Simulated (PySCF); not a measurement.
# CsBr: NMR shieldings, spin-spin couplings, relativistic core levels

Wanted: NMR shieldings, spin-spin couplings, relativistic core levels for CsBr (`[Br][Cs]`).

Computed with PySCF 2.14.0 and routines of our own; the level stands in each step. Atoms count from 0.

## 1. The system as given

2 atoms, charge 0, multiplicity 1; geometry from: GFN2-xTB.

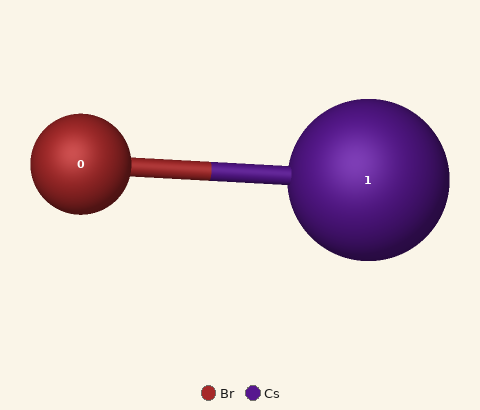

The starting geometry (bromine red, caesium purple); sticks join atoms by distance alone.

## 2. Optimising the geometry at PBE0-D3(BJ)/def2-SVP

Job settings and geometry (Å):

```
{"job": {"xc": "PBE0", "basis": "def2-SVP", "d3": "d3bj", "grid": 1, "maxiter": 30, "shake": 0.01, "kind": "geom"}, "charge": 0, "multiplicity": 1}
Br     1.554550    -0.028230     0.001080
Cs    -1.537060    -0.000580    -0.013200
```

The run is started by

```
OMP_NUM_THREADS=1 python heavy_run.py task.json out
```

The driver reads the jobs from task.json and runs them one after another.

Standard output:

```text
step   0  E = -2593.78541346  max force = 0.003898
step   1  E = -2593.78547816  max force = 0.002478
step   2  E = -2593.78556733  max force = 0.000493
step   3  E = -2593.78556896  max force = 0.000066
optimisation converged
```

Run time: 4.8 s. Hardware: 1 thread of Arm Neoverse V2, shared host; peak memory 0.27 GiB.

The steps of the relaxation:

```
step  energy from step 0 (eV)  largest force component (eV/Å)
   0                   0.0000                          0.2004
   1                  -0.0018                          0.1274
   2                  -0.0042                          0.0254
   3                  -0.0042                          0.0034
```

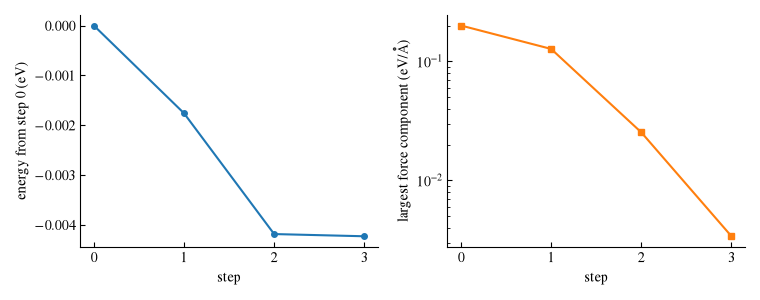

Energy and force, step by step.

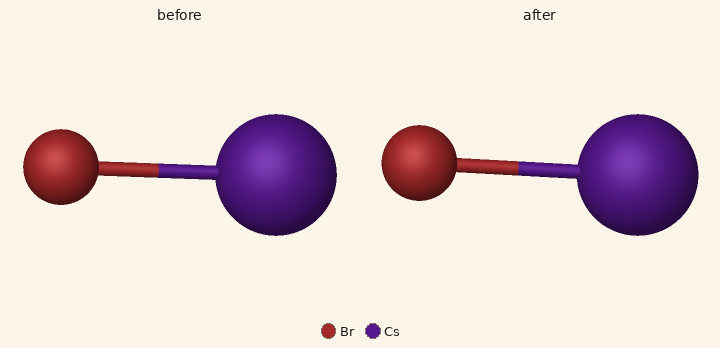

Before and after, at one scale.

The bond:

| bond | before (Å) | after (Å) | change (Å) |
| --- | --- | --- | --- |
| Br0–Cs1 | 3.092 | 3.134 | +0.042 |

The next job starts from the end point, and lists it.

```
                         at the end point         value
  point group (found at 0.08 Å tolerance)         Cinfv
rotational constants (GHz, main isotopes)  1.039, 1.039
                        dipole moment (D)         10.84
```

## 3. NMR shieldings: PBE0/pcJ-1 Br:dyall-v2z Cs:dyall-v2z, spin–orbit

Job settings and geometry (Å):

```
{"job": {"kind": "hnmr", "xc": "PBE0", "basis": {"default": "pcJ-1", "Br": "dyall-v2z", "Cs": "dyall-v2z"}, "rel": "so"}, "charge": 0, "multiplicity": 1}
Br     1.575668    -0.058281     0.015839
Cs    -1.556428     0.028279    -0.028059
```

With the program's defaults for keys left out, this is: PBE0/pcJ-1 Br:dyall-v2z Cs:dyall-v2z GIAO NMR shielding, X2C with spin-orbit coupling, screened-nuclear two-electron part, Gaussian nuclei, gas phase.

Standard output:

```text
spin-free SCF
coarse grid: 16200 points
cycle   1  E = -10391.9024536791  dE = -5.043e-01  |g| = 4.200e-01  |ddm| = 1.263e+00
cycle   2  E = -10391.8935646444  dE =  8.889e-03  |g| = 4.590e-01  |ddm| = 1.228e+00
cycle   3  E = -10391.9447885188  dE = -5.122e-02  |g| = 1.170e-01  |ddm| = 6.680e-01
cycle   4  E = -10391.9452400053  dE = -4.515e-04  |g| = 2.643e-02  |ddm| = 4.151e-02
cycle   5  E = -10391.9454341032  dE = -1.941e-04  |g| = 2.847e-03  |ddm| = 3.525e-02
cycle   6  E = -10391.9454358691  dE = -1.766e-06  |g| = 8.468e-04  |ddm| = 4.491e-03
final grid: 28488 points
cycle   7  E = -10391.9446659610  dE = -4.650e-05  |g| = 7.678e-03  |ddm| = 2.369e-03
cycle   8  E = -10391.9446659729  dE = -1.192e-08  |g| = 1.172e-03  |ddm| = 1.480e-03
cycle   9  E = -10391.9446659896  dE = -1.666e-08  |g| = 1.075e-03  |ddm| = 1.406e-03
cycle  10  E = -10391.9446660779  dE = -8.835e-08  |g| = 1.147e-04  |ddm| = 6.801e-04
cycle  11  E = -10391.9446660785  dE = -6.003e-10  |g| = 4.073e-06  |ddm| = 4.671e-05
converged SCF energy = -10391.9446660785
two-component SCF
cycle   1  E = -10390.7018883988  dE = -1.039e+04  |FDS-SDF| = 1.430e+02
cycle   2  E = -10393.6056181466  dE = -2.904e+00  |FDS-SDF| = 4.642e-01
cycle   3  E = -10393.6064238042  dE = -8.057e-04  |FDS-SDF| = 1.611e-02
cycle   4  E = -10393.6064307169  dE = -6.913e-06  |FDS-SDF| = 7.865e-03
cycle   5  E = -10393.6064322367  dE = -1.520e-06  |FDS-SDF| = 1.119e-03
cycle   6  E = -10393.6064323221  dE = -8.534e-08  |FDS-SDF| = 2.299e-04
cycle   7  E = -10393.6064323277  dE = -5.617e-09  |FDS-SDF| = 7.348e-05
converged, E = -10393.6064323277

Field gradients (au) and densities at the nuclei (bohr^-3)
atom        Vxx        Vyy        Vzz        centre      nuclear mean
  0 Br    -0.3070    -0.3076     0.6146      40816.308      40756.556
  1 Cs     0.5351     0.5351    -1.0702     294082.931     282915.568
without picture change
  0 Br                           0.6336                     66238.925
  1 Cs                          -1.1189                    653914.906

Core orbital energies (eV)
atom   shell        mean    spread
  0 Br 1s       -13360.845   0.000
  0 Br 2s        -1750.173   0.000
  0 Br 3s         -243.168   0.000
  0 Br 4s          -18.195   0.000
  0 Br 2p1/2     -1573.795   0.000
  0 Br 2p3/2     -1526.444   0.006
  0 Br 3p1/2      -181.461   0.000
  0 Br 3p3/2      -174.525   0.025
  0 Br 3d3/2       -67.527   0.029
  0 Br 3d5/2       -66.450   0.038
  1 Cs 1s       -35829.243   0.000
  1 Cs 2s        -5646.402   0.000
  1 Cs 3s        -1185.352   0.000
  1 Cs 4s         -228.574   0.000
  1 Cs 5s          -29.111   0.000
  1 Cs 2p1/2     -5308.177   0.000
  1 Cs 2p3/2     -4956.528   0.002
  1 Cs 3p1/2     -1043.967   0.000
  1 Cs 3p3/2      -975.913   0.003
  1 Cs 4p1/2      -177.229   0.000
  1 Cs 4p3/2      -163.295   0.027
  1 Cs 5p1/2       -16.156   0.000
  1 Cs 5p3/2       -14.484   0.053
  1 Cs 3d3/2      -728.275   0.003
  1 Cs 3d5/2      -714.004   0.003
  1 Cs 4d3/2       -79.303   0.034
  1 Cs 4d5/2       -76.978   0.045

vertical triplet (scalar unrestricted SCF): 4.260 eV

Shielding tensors (ppm)
atom      isotropic    diamagn.    paramagn.     s11        s22        s33       span
  0 Br     2785.08     2989.46     -204.39    2454.47    2454.47    3446.29     991.83
  1 Cs     6860.61     5319.82     1540.79    6662.41    6662.41    7257.00     594.59
```

It took 93 s on 1 thread of Arm Neoverse V2, shared host; peak memory 1 GiB.

From this job:

```csv
quantity,value
energy from spin-orbit coupling,-1.6618 Eh
```

## 4. Spin-spin couplings: PBE0/pcJ-1 Br:dyall-v2z Cs:dyall-v2z, spin–orbit

Job settings and geometry (Å):

```
{"job": {"kind": "hj", "xc": "PBE0", "basis": {"default": "pcJ-1", "Br": "dyall-v2z", "Cs": "dyall-v2z"}, "rel": "so", "atoms": [1, 0]}, "charge": 0, "multiplicity": 1}
Br     1.575668    -0.058281     0.015839
Cs    -1.556428     0.028279    -0.028059
```

With the program's defaults for keys left out, this is: PBE0/pcJ-1 Br:dyall-v2z Cs:dyall-v2z indirect spin-spin coupling, X2C with spin-orbit coupling, screened-nuclear two-electron part, Gaussian nuclei, gas phase.

Standard output:

```text
spin-free SCF
coarse grid: 16200 points
cycle   1  E = -10391.9024536791  dE = -5.043e-01  |g| = 4.200e-01  |ddm| = 1.263e+00
cycle   2  E = -10391.8935646444  dE =  8.889e-03  |g| = 4.590e-01  |ddm| = 1.228e+00
cycle   3  E = -10391.9447885188  dE = -5.122e-02  |g| = 1.170e-01  |ddm| = 6.680e-01
cycle   4  E = -10391.9452400053  dE = -4.515e-04  |g| = 2.643e-02  |ddm| = 4.151e-02
cycle   5  E = -10391.9454341032  dE = -1.941e-04  |g| = 2.847e-03  |ddm| = 3.525e-02
cycle   6  E = -10391.9454358691  dE = -1.766e-06  |g| = 8.468e-04  |ddm| = 4.491e-03
final grid: 28488 points
cycle   7  E = -10391.9446659610  dE = -4.650e-05  |g| = 7.678e-03  |ddm| = 2.369e-03
cycle   8  E = -10391.9446659729  dE = -1.192e-08  |g| = 1.172e-03  |ddm| = 1.480e-03
cycle   9  E = -10391.9446659896  dE = -1.666e-08  |g| = 1.075e-03  |ddm| = 1.406e-03
cycle  10  E = -10391.9446660779  dE = -8.835e-08  |g| = 1.147e-04  |ddm| = 6.801e-04
cycle  11  E = -10391.9446660785  dE = -6.003e-10  |g| = 4.073e-06  |ddm| = 4.671e-05
converged SCF energy = -10391.9446660785
two-component SCF
cycle   1  E = -10390.7018883988  dE = -1.039e+04  |FDS-SDF| = 1.430e+02
cycle   2  E = -10393.6056181466  dE = -2.904e+00  |FDS-SDF| = 4.642e-01
cycle   3  E = -10393.6064238042  dE = -8.057e-04  |FDS-SDF| = 1.611e-02
cycle   4  E = -10393.6064307169  dE = -6.913e-06  |FDS-SDF| = 7.865e-03
cycle   5  E = -10393.6064322367  dE = -1.520e-06  |FDS-SDF| = 1.119e-03
cycle   6  E = -10393.6064323221  dE = -8.534e-08  |FDS-SDF| = 2.299e-04
cycle   7  E = -10393.6064323277  dE = -5.617e-09  |FDS-SDF| = 7.348e-05
converged, E = -10393.6064323277

Indirect spin-spin couplings
  i        j     bonds      J/Hz   K/1e19 T2/J   anisotropy/Hz
  1 133Cs   0  79Br   1      122.87      308.06       703.4
```

Run time: 1.8 min. Hardware: 1 thread of Arm Neoverse V2, shared host; peak memory 0.73 GiB.

In short:

| quantity | value |
| --- | --- |
| energy from spin-orbit coupling | -1.6618 Eh |

## 5. Relativistic core levels: PBE0/pcJ-1 Br:dyall-v2z Cs:dyall-v2z, spin–orbit

Job settings and geometry (Å):

```
{"job": {"kind": "hxps", "xc": "PBE0", "basis": {"default": "pcJ-1", "Br": "dyall-v2z", "Cs": "dyall-v2z"}, "rel": "so", "holes": [[1, "3d"], [0, "3d"]]}, "charge": 0, "multiplicity": 1}
Br     1.575668    -0.058281     0.015839
Cs    -1.556428     0.028279    -0.028059
```

With the program's defaults for keys left out, this is: PBE0/pcJ-1 Br:dyall-v2z Cs:dyall-v2z core ionisation, delta-SCF with one localised hole, X2C with spin-orbit coupling, screened-nuclear two-electron part, Gaussian nuclei, gas phase.

Standard output:

```text
spin-free SCF
coarse grid: 16200 points
cycle   1  E = -10391.9024536791  dE = -5.043e-01  |g| = 4.200e-01  |ddm| = 1.263e+00
cycle   2  E = -10391.8935646444  dE =  8.889e-03  |g| = 4.590e-01  |ddm| = 1.228e+00
cycle   3  E = -10391.9447885188  dE = -5.122e-02  |g| = 1.170e-01  |ddm| = 6.680e-01
cycle   4  E = -10391.9452400053  dE = -4.515e-04  |g| = 2.643e-02  |ddm| = 4.151e-02
cycle   5  E = -10391.9454341032  dE = -1.941e-04  |g| = 2.847e-03  |ddm| = 3.525e-02
cycle   6  E = -10391.9454358691  dE = -1.766e-06  |g| = 8.468e-04  |ddm| = 4.491e-03
final grid: 28488 points
cycle   7  E = -10391.9446659610  dE = -4.650e-05  |g| = 7.678e-03  |ddm| = 2.369e-03
cycle   8  E = -10391.9446659729  dE = -1.192e-08  |g| = 1.172e-03  |ddm| = 1.480e-03
cycle   9  E = -10391.9446659896  dE = -1.666e-08  |g| = 1.075e-03  |ddm| = 1.406e-03
cycle  10  E = -10391.9446660779  dE = -8.835e-08  |g| = 1.147e-04  |ddm| = 6.801e-04
cycle  11  E = -10391.9446660785  dE = -6.003e-10  |g| = 4.073e-06  |ddm| = 4.671e-05
converged SCF energy = -10391.9446660785
two-component SCF
cycle   1  E = -10390.7018883988  dE = -1.039e+04  |FDS-SDF| = 1.430e+02
cycle   2  E = -10393.6056181466  dE = -2.904e+00  |FDS-SDF| = 4.642e-01
cycle   3  E = -10393.6064238042  dE = -8.057e-04  |FDS-SDF| = 1.611e-02
cycle   4  E = -10393.6064307169  dE = -6.913e-06  |FDS-SDF| = 7.865e-03
cycle   5  E = -10393.6064322367  dE = -1.520e-06  |FDS-SDF| = 1.119e-03
cycle   6  E = -10393.6064323221  dE = -8.534e-08  |FDS-SDF| = 2.299e-04
cycle   7  E = -10393.6064323277  dE = -5.617e-09  |FDS-SDF| = 7.348e-05
converged, E = -10393.6064323277

Field gradients (au) and densities at the nuclei (bohr^-3)
atom        Vxx        Vyy        Vzz        centre      nuclear mean
  0 Br    -0.3070    -0.3076     0.6146      40816.308      40756.556
  1 Cs     0.5351     0.5351    -1.0702     294082.931     282915.568
without picture change
  0 Br                           0.6336                     66238.925
  1 Cs                          -1.1189                    653914.906

Core orbital energies (eV)
atom   shell        mean    spread
  0 Br 1s       -13360.845   0.000
  0 Br 2s        -1750.173   0.000
  0 Br 3s         -243.168   0.000
  0 Br 4s          -18.195   0.000
  0 Br 2p1/2     -1573.795   0.000
  0 Br 2p3/2     -1526.444   0.006
  0 Br 3p1/2      -181.461   0.000
  0 Br 3p3/2      -174.525   0.025
  0 Br 3d3/2       -67.527   0.029
  0 Br 3d5/2       -66.450   0.038
  1 Cs 1s       -35829.243   0.000
  1 Cs 2s        -5646.402   0.000
  1 Cs 3s        -1185.352   0.000
  1 Cs 4s         -228.574   0.000
  1 Cs 5s          -29.111   0.000
  1 Cs 2p1/2     -5308.177   0.000
  1 Cs 2p3/2     -4956.528   0.002
  1 Cs 3p1/2     -1043.967   0.000
  1 Cs 3p3/2      -975.913   0.003
  1 Cs 4p1/2      -177.229   0.000
  1 Cs 4p3/2      -163.295   0.027
  1 Cs 5p1/2       -16.156   0.000
  1 Cs 5p3/2       -14.484   0.053
  1 Cs 3d3/2      -728.275   0.003
  1 Cs 3d5/2      -714.004   0.003
  1 Cs 4d3/2       -79.303   0.034
  1 Cs 4d5/2       -76.978   0.045

hole in 3d5/2 of atom 1
cycle   1  E = -10366.1470229480  dE = -1.037e+04  |FDS-SDF| = 5.055e+00
cycle   2  E = -10366.3021281144  dE = -1.551e-01  |FDS-SDF| = 3.466e+00
cycle   3  E = -10366.7848947000  dE = -4.828e-01  |FDS-SDF| = 4.380e-01
cycle   4  E = -10366.8264797527  dE = -4.159e-02  |FDS-SDF| = 2.377e-01
cycle   5  E = -10366.8317039115  dE = -5.224e-03  |FDS-SDF| = 4.394e-02
cycle   6  E = -10366.8323356054  dE = -6.317e-04  |FDS-SDF| = 5.640e-03
cycle   7  E = -10366.8323506568  dE = -1.505e-05  |FDS-SDF| = 1.365e-03
cycle   8  E = -10366.8323518786  dE = -1.222e-06  |FDS-SDF| = 4.516e-04
cycle   9  E = -10366.8323520682  dE = -1.896e-07  |FDS-SDF| = 1.445e-04
cycle  10  E = -10366.8323520809  dE = -1.266e-08  |FDS-SDF| = 3.679e-05
converged, E = -10366.8323520809
hole in 3d5/2 of atom 0
cycle   1  E = -10390.5919578710  dE = -1.039e+04  |FDS-SDF| = 2.203e+00
cycle   2  E = -10390.7439978745  dE = -1.520e-01  |FDS-SDF| = 2.165e+00
cycle   3  E = -10390.9576365037  dE = -2.136e-01  |FDS-SDF| = 1.401e-01
cycle   4  E = -10390.9604297202  dE = -2.793e-03  |FDS-SDF| = 1.716e-02
cycle   5  E = -10390.9604818282  dE = -5.211e-05  |FDS-SDF| = 1.969e-03
cycle   6  E = -10390.9604821593  dE = -3.311e-07  |FDS-SDF| = 5.963e-04
cycle   7  E = -10390.9604821836  dE = -2.426e-08  |FDS-SDF| = 9.729e-05
converged, E = -10390.9604821836

Core binding energies (eV)
atom   line    delta-SCF   -orbital   splitting
  1 Cs 3d5/2     728.561     714.00    14.271
  0 Br 3d5/2       71.99      66.45     1.078
```

Run time: 75 s. Hardware: 1 thread of Arm Neoverse V2, shared host; peak memory 0.86 GiB.

Key values:

```
                       quantity       value
energy from spin-orbit coupling  -1.6618 Eh
```

(Part 1 of 2 ends here.)
